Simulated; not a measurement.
## Si2NH6: single-point calculation

The run: single-point calculation of Si2NH6, multiplicity 2. Method and program: HF/cc-pVDZ, UHF.

A bond length was changed on purpose from its optimised value.

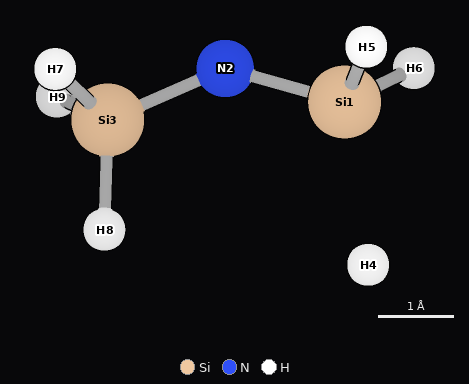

The structure (ball-and-stick view, seen on its broad side; atoms are numbered from 1 in the order of the input). Sticks are drawn by distance; a stretched bond gets none, so the picture shows separate pieces.

### Input
```yaml
crystal:
  periodic: [false, false, false]
  atoms:
    - symbol: Si
      position_ang: [-0.328829, 1.594567, -0.556921]
    - symbol: "N"
      position_ang: [0.669571, 0.977867, 0.701079]
    - symbol: Si
      position_ang: [1.210371, -0.555133, 1.264379]
    - symbol: H
      position_ang: [-1.664400, 0.094300, -1.538200]
    - symbol: H
      position_ang: [0.608471, 2.147167, -1.574621]
    - symbol: H
      position_ang: [-1.162729, 2.692767, -0.002421]
    - symbol: H
      position_ang: [2.632671, -0.661033, 0.834079]
    - symbol: H
      position_ang: [0.456971, -1.729233, 0.739979]
    - symbol: H
      position_ang: [1.139371, -0.560833, 2.749079]
basis:
  gaussian:
    orbitals: cc-pVDZ
magnetization:
  spin_polarized: true
  initial_magnetization: 1
hamiltonian:
  xc: hf
accuracy: high
output: {orbitals: {seedname: orbitals}}
```

Hardware: 1 thread of Arm Neoverse V1, 24 GiB of memory available, shared host.

Launch command:
```bash
dft run run.yaml --threads 1 --pin off --max-ram 2610MiB --events-out events.jsonl --progress --plain --runs-dir runs
```

### The program's output
```
Functional definition: HF
  name "HF"
  exchange = exact_x
  correlation = 0
1899 factors; integrals over basis functions are off by at most 3.7e-9 eV
mean field evaluation 1: about -17291.7022 eV, gradient 2.8e1 eV
mean field evaluation 2: about -17291.7551 eV, gradient 2.8e1 eV
mean field evaluation 4: about -17297.1454 eV, gradient 4.6e0 eV
mean field evaluation 8: about -17298.1442 eV, gradient 4.3e-1 eV
mean field evaluation 16: about -17298.3356 eV, gradient 1.8e0 eV
mean field evaluation 32: about -17298.2348 eV, gradient 8.8e-1 eV
mean field evaluation 64: about -17298.2760 eV, gradient 3.5e-1 eV
mean field evaluation 96: about -17297.9704 eV, gradient 1.0e0 eV
mean field evaluation 128: about -17298.1138 eV, gradient 4.7e-1 eV
mean field evaluation 160: about -17295.5845 eV, gradient 2.0e0 eV
mean field evaluation 192: about -17297.7381 eV, gradient 1.1e0 eV
mean field evaluation 224: about -17291.9954 eV, gradient 7.4e0 eV
mean field evaluation 256: about -17298.1636 eV, gradient 4.1e-1 eV
mean field -17298.39344204 eV, -635.7042337229 hartree, gradient 1.7e-8 eV, S^2 0.922907; 3 other end points of the search recorded, 0 dependent functions left out
reference -17298.39344204 eV, -635.7042337229 hartree; 21, 20 occupied and 59, 60 virtual orbitals, 1899 factors
Total energy: -17298.39344204 eV, -635.7042337229 hartree
```

### Results in brief

```tsv
quantity	value
outcome	converged
total energy	−635.704234 hartree
basis functions	80
⟨S²⟩	0.923
SCF solution under orbital rotations	stable
HOMO (either spin)	−9.62 eV
LUMO (either spin)	0.84 eV
wall time	12 s
peak memory	0.32 GiB
```

### Remarks

⟨S²⟩ is 0.92 against 0.75 for a pure state: the solution is spin-contaminated.
